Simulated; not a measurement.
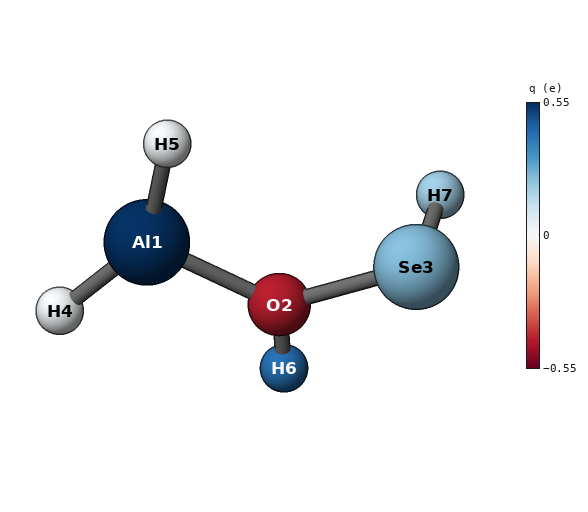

Atoms are coloured by their Mulliken charges. Charge +1, singlet. The geometry was computed by an optimisation with PBE0-D4/def2-TZVP. No frequency run is at hand to confirm it as a minimum. Properties computed with RKS PBE0-D4/def2-TZVP.

Q: Which atom carries the highest charge (most positive or least negative)?

A: Al1 (0.54 e).

Q: And the lowest?

A: O2 (−0.43 e).

Give the Mulliken charges atom by atom.

```json
{"atom": "Al1", "value (e)": "0.54"}
{"atom": "O2", "value (e)": "−0.43"}
{"atom": "Se3", "value (e)": "0.24"}
{"atom": "H4", "value (e)": "0.02"}
{"atom": "H5", "value (e)": "0.02"}
{"atom": "H6", "value (e)": "0.41"}
{"atom": "H7", "value (e)": "0.20"}
```

Mulliken values depend strongly on the basis set and can even reverse the polarity of a bond.

Cost: the PBE0-D4/def2-TZVP run behind this (7 atoms in its input) took 21 s of wall time on 2 threads of Arm Neoverse V2. The host was shared with other jobs. The program was a development build.
